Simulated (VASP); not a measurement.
## AlRu: geometry relaxation (part 1 of 2)

The run: geometry relaxation of AlRu (2 atoms in the cell). Method and program: Kohn-Sham DFT of a periodic cell, r2SCAN with rVV10, VASP PAW PBE potentials, recommended, no spin polarisation (VASP 6.6.1).

The structure was built on a prototype by a generator; it need not be a known phase. It belongs to a series of runs on one base structure; here: ladder = r2scan-rvv10.

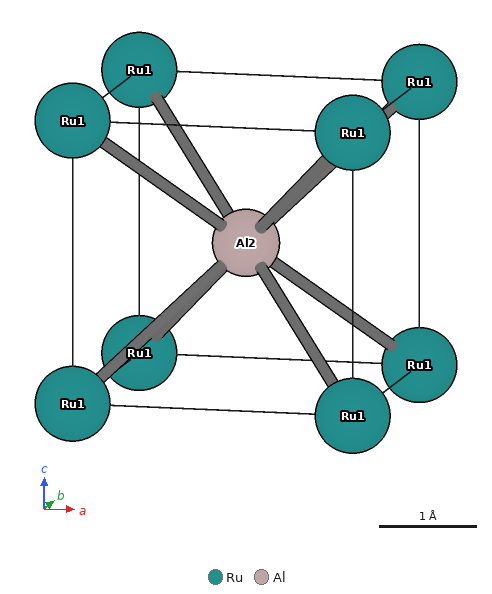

The input geometry (ball-and-stick view of the cell of the calculation, seen slightly off an axis; atoms are numbered from 1 in the order of the input). Near neighbours in the crystal (not all of them lie inside the picture): Ru has 8 Al at 2.57 Å; Al has 8 Ru at 2.57 Å.

**Key numbers**

| quantity | value |
| --- | --- |
| outcome | converged |
| space group (tolerance 0.01 Å) | Pm-3m (221) |
| electrons treated | 17 |
| free energy | −33.2711 eV |
| Fermi energy | 10.747 eV |
| gap on the k-point mesh | none (metallic) |
| pressure | −0.02 GPa |
| final volume | 26.41 Å³ |
| largest force (length of the vector) at the end | under 0.001 eV/Å |
| final cell | a = 2.978 Å, b = 2.978 Å, c = 2.978 Å, α = 90.00°, β = 90.00°, γ = 90.00° |
| hardware | 1 thread of AMD EPYC (Zen 4), 64 GiB of memory available, shared host |
| wall time | 4.9 min |
| peak memory | 0.23 GiB |

**INCAR**
```
SYSTEM = AlRu
  ALGO = Normal
  BPARAM = 11.95
  CPARAM = 0.0093
  EDIFF = 1E-7
  EDIFFG = -0.005
  ENCUT = 600
  IBRION = 2
  ISIF = 3
  ISMEAR = 1
  IVDW_NL = 2
  LASPH = .TRUE.
  LCHARG = .FALSE.
  LMIXTAU = .TRUE.
  LREAL = .FALSE.
  LUSE_VDW = .TRUE.
  LWAVE = .FALSE.
  METAGGA = R2SCAN
  NELM = 120
  NSW = 60
  PREC = Accurate
  SIGMA = 0.1
```

**KPOINTS**
```
k-points
0
G
  14 14 14
  0 0 0
```

**POSCAR**
```
AlRu
1.0
    2.9700000000      0.0000000000      0.0000000000
    0.0000000000      2.9700000000      0.0000000000
    0.0000000000      0.0000000000      2.9700000000
Ru Al
1 1
Direct
    0.0000000000      0.0000000000      0.0000000000
    0.5000000000      0.5000000000      0.5000000000
```

Run as:
```bash
cat potpaw_PBE.64/Ru_pv/POTCAR potpaw_PBE.64/Al/POTCAR > POTCAR
mpirun -np 1 vasp_std > vasp.out
```

**OSZICAR**
```
N       E                     dE             d eps       ncg     rms          rms(c)
DAV:   1     0.111123614962E+03    0.11112E+03   -0.10471E+04  2888   0.154E+03
DAV:   2    -0.353350390894E+02   -0.14646E+03   -0.14072E+03  3056   0.385E+02
DAV:   3    -0.385461268947E+02   -0.32111E+01   -0.30909E+01  3568   0.568E+01
DAV:   4    -0.385798692232E+02   -0.33742E-01   -0.33683E-01  3300   0.589E+00
DAV:   5    -0.385809348723E+02   -0.10656E-02   -0.10656E-02  4120   0.833E-01    0.164E+01
DAV:   6    -0.332956791782E+02    0.52853E+01   -0.77704E+00  3020   0.373E+01    0.398E+00
DAV:   7    -0.332447476294E+02    0.50932E-01   -0.84397E-01  3056   0.113E+01    0.209E+00
DAV:   8    -0.332649987809E+02   -0.20251E-01   -0.29887E-02  3020   0.222E+00    0.907E-01
DAV:   9    -0.332702393301E+02   -0.52405E-02   -0.28733E-02  3072   0.200E+00    0.460E-01
DAV:  10    -0.332699971225E+02    0.24221E-03   -0.29870E-03  3248   0.681E-01    0.178E-01
DAV:  11    -0.332699903281E+02    0.67944E-05   -0.47139E-04  3364   0.267E-01    0.498E-02
DAV:  12    -0.332699772515E+02    0.13077E-04   -0.73057E-05  3076   0.107E-01    0.911E-03
DAV:  13    -0.332699392447E+02    0.38007E-04   -0.91230E-06  3304   0.431E-02    0.628E-03
DAV:  14    -0.332699394357E+02   -0.19103E-06   -0.94792E-07  3440   0.124E-02    0.178E-03
DAV:  15    -0.332699395319E+02   -0.96220E-07   -0.16582E-07  2040   0.498E-03
   1 F= -.33269940E+02 E0= -.33269554E+02  d E =-.332699E+02
       N       E                     dE             d eps       ncg     rms          rms(c)
DAV:   1    -0.334331918067E+02   -0.16325E+00   -0.24747E+00  3000   0.229E+01    0.332E+00
DAV:   2    -0.332801511462E+02    0.15304E+00   -0.92211E-01  3036   0.117E+01    0.108E+00
DAV:   3    -0.332674379534E+02    0.12713E-01   -0.39594E-02  3044   0.238E+00    0.263E-01
DAV:   4    -0.332672655521E+02    0.17240E-03   -0.57586E-03  3060   0.594E-01    0.892E-02
DAV:   5    -0.332670699791E+02    0.19557E-03   -0.18295E-03  2964   0.602E-01    0.598E-02
DAV:   6    -0.332674110689E+02   -0.34109E-03   -0.10460E-03  2948   0.395E-01    0.195E-02
DAV:   7    -0.332676432153E+02   -0.23215E-03   -0.48437E-05  3480   0.755E-02    0.167E-02
DAV:   8    -0.332676926656E+02   -0.49450E-04   -0.35025E-05  3012   0.798E-02    0.784E-03
DAV:   9    -0.332677039092E+02   -0.11244E-04   -0.60809E-06  3060   0.349E-02    0.765E-03
DAV:  10    -0.332677041518E+02   -0.24262E-06   -0.74680E-07  3360   0.125E-02    0.445E-03
DAV:  11    -0.332677041133E+02    0.38567E-07   -0.13335E-08  1616   0.115E-03
   2 F= -.33267704E+02 E0= -.33267324E+02  d E =0.223542E-02
       N       E                     dE             d eps       ncg     rms          rms(c)
DAV:   1    -0.333347568854E+02   -0.67053E-01   -0.97043E-01  2984   0.142E+01    0.226E+00
DAV:   2    -0.332745072448E+02    0.60250E-01   -0.33694E-01  3012   0.709E+00    0.724E-01
DAV:   3    -0.332710146037E+02    0.34926E-02   -0.12890E-02  3032   0.137E+00    0.206E-01
DAV:   4    -0.332709411137E+02    0.73490E-04   -0.17980E-03  3028   0.308E-01    0.441E-02
DAV:   5    -0.332708545493E+02    0.86564E-04   -0.57313E-04  2960   0.336E-01    0.395E-02
DAV:   6    -0.332710801128E+02   -0.22556E-03   -0.34821E-04  2916   0.233E-01    0.115E-02
DAV:   7    -0.332711333151E+02   -0.53202E-04   -0.20358E-05  3496   0.504E-02    0.107E-02
DAV:   8    -0.332711401076E+02   -0.67925E-05   -0.13209E-05  2976   0.495E-02    0.485E-03
DAV:   9    -0.332711402913E+02   -0.18362E-06   -0.60326E-07  3320   0.108E-02    0.921E-04
DAV:  10    -0.332711402447E+02    0.46561E-07   -0.74384E-08  1640   0.428E-03
   3 F= -.33271140E+02 E0= -.33270757E+02  d E =-.120071E-02
```

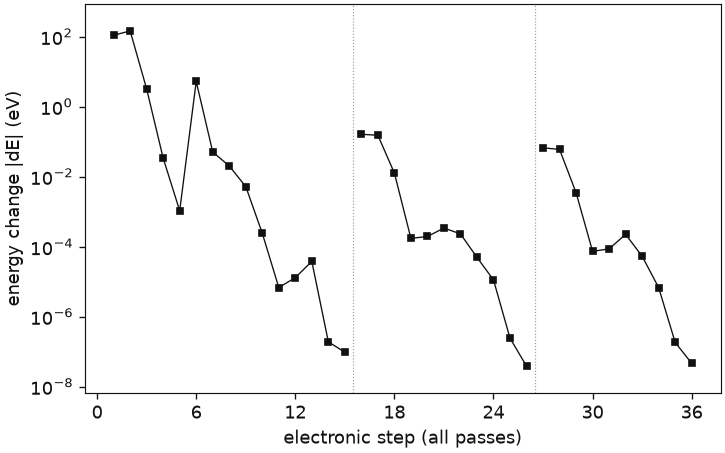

Convergence of the self-consistent field: energy change |dE| against the electronic step. Each stretch between dotted lines is the SCF of one geometry step of a relaxation. The 3 ionic steps take 10 to 15 electronic steps each. The density is held fixed in the first few steps, and dE rises again when its update begins.

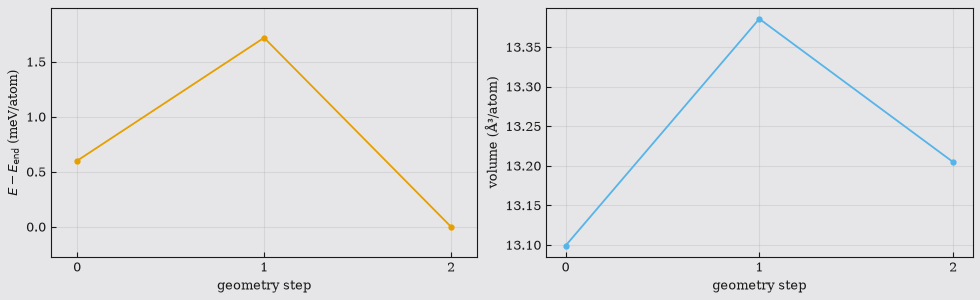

Progress of the relaxation, step by step (steps are counted from 0). After 2 geometry steps the energy has fallen by 0.6 meV per atom. All forces vanish by symmetry, so only the cell relaxes. The atoms keep their places relative to the cell (all moves are under 0.005 Å). The volume changes by +0.8 %, with a = b = c 2.970 → 2.978 Å (+0.3 %). Among the contacts that change: Ru1–Al2 2.572 → 2.579 Å. The space group stays Pm-3m (No. 221). (Atoms are counted from 1 in the order of the input.)

**Parts of OUTCAR**
```
SYSTEM = AlRu
   BPARAM = 11.95
   EDIFF = 1E-7
   EDIFFG = -0.005
   ENCUT = 600
   IBRION = 2
   ISIF = 3
   ISMEAR = 1
   IVDW_NL = 2
   LASPH = .TRUE.
   LREAL = .FALSE.
   METAGGA = R2SCAN
   NELM = 120
   NSW = 60
   PREC = Accurate

 ion  position               nearest neighbor table
   1  0.000  0.000  0.000-   2 2.57   2 2.57   2 2.57   2 2.57   2 2.57   2 2.57   2 2.57   2 2.57

   2  0.500  0.500  0.500-   1 2.57   1 2.57   1 2.57   1 2.57   1 2.57   1 2.57   1 2.57   1 2.57

  LATTYP: Found a simple cubic cell.
 ALAT       =     2.9700000000

  Lattice vectors:

 A1 = (   2.9700000000,   0.0000000000,   0.0000000000)
 A2 = (   0.0000000000,   2.9700000000,   0.0000000000)
 A3 = (   0.0000000000,   0.0000000000,   2.9700000000)

Analysis of symmetry for initial positions (statically):
=====================================================================
 Subroutine PRICEL returns:
 Original cell was already a primitive cell.

 Routine SETGRP: Setting up the symmetry group for a
 simple cubic supercell.

 Subroutine GETGRP returns: Found 48 space group operations
 (whereof 48 operations were pure point group operations)
 out of a pool of 48 trial point group operations.

The static configuration has the point symmetry O_h .

Analysis of symmetry for dynamics (positions and initial velocities):
=====================================================================
 Subroutine PRICEL returns:
 Original cell was already a primitive cell.

 Routine SETGRP: Setting up the symmetry group for a
 simple cubic supercell.

 Subroutine GETGRP returns: Found 48 space group operations
 (whereof 48 operations were pure point group operations)
 out of a pool of 48 trial point group operations.

The dynamic configuration has the point symmetry O_h .

 Subroutine INISYM returns: Found 48 space group operations
 (whereof 48 operations are pure point group operations),
 and found     1 'primitive' translations

----------------------------------------------------------------------------------------

                                     Primitive cell

  volume of cell :      26.1981

  direct lattice vectors                    reciprocal lattice vectors
     2.970000000  0.000000000  0.000000000     0.336700337  0.000000000  0.000000000
     0.000000000  2.970000000  0.000000000     0.000000000  0.336700337  0.000000000
     0.000000000  0.000000000  2.970000000     0.000000000  0.000000000  0.336700337

  length of vectors
     2.970000000  2.970000000  2.970000000     0.336700337  0.336700337  0.336700337

  position of ions in fractional coordinates (direct lattice)
     0.000000000  0.000000000  0.000000000
     0.500000000  0.500000000  0.500000000

  ion indices of the primitive-cell ions
   primitive index   ion index
                 1           1
                 2           2

----------------------------------------------------------------------------------------

 KPOINTS: k-points

Automatic generation of k-mesh.
 Grid dimensions read from file:
 generate k-points for:   14   14   14

 Generating k-lattice:

  Cartesian coordinates                     Fractional coordinates (reciprocal lattice)
     0.024050024  0.000000000  0.000000000     0.071428571  0.000000000  0.000000000
     0.000000000  0.024050024  0.000000000     0.000000000  0.071428571  0.000000000
     0.000000000  0.000000000  0.024050024     0.000000000  0.000000000  0.071428571

  Length of vectors
     0.024050024  0.024050024  0.024050024

  Shift w.r.t. Gamma in fractional coordinates (k-lattice)
     0.000000000  0.000000000  0.000000000

 Subroutine IBZKPT returns following result:
 ===========================================

 Found    120 irreducible k-points:

 Following reciprocal coordinates:
            Coordinates               Weight
  0.000000  0.000000  0.000000      1.000000
  0.071429  0.000000  0.000000      6.000000
  0.142857  0.000000  0.000000      6.000000
  0.214286  0.000000  0.000000      6.000000
  0.285714  0.000000  0.000000      6.000000
  0.357143  0.000000  0.000000      6.000000
  0.428571  0.000000  0.000000      6.000000
  0.500000  0.000000  0.000000      3.000000
  0.071429  0.071429  0.000000     12.000000
  0.142857  0.071429  0.000000     24.000000
  0.214286  0.071429  0.000000     24.000000
  0.285714  0.071429  0.000000     24.000000
  0.357143  0.071429  0.000000     24.000000
  0.428571  0.071429  0.000000     24.000000
  0.500000  0.071429  0.000000     12.000000
  0.142857  0.142857  0.000000     12.000000
  0.214286  0.142857  0.000000     24.000000
  0.285714  0.142857  0.000000     24.000000
  0.357143  0.142857  0.000000     24.000000
  0.428571  0.142857  0.000000     24.000000
  0.500000  0.142857  0.000000     12.000000
  0.214286  0.214286  0.000000     12.000000
  0.285714  0.214286  0.000000     24.000000
  0.357143  0.214286  0.000000     24.000000
 [... further k-points ...]
```
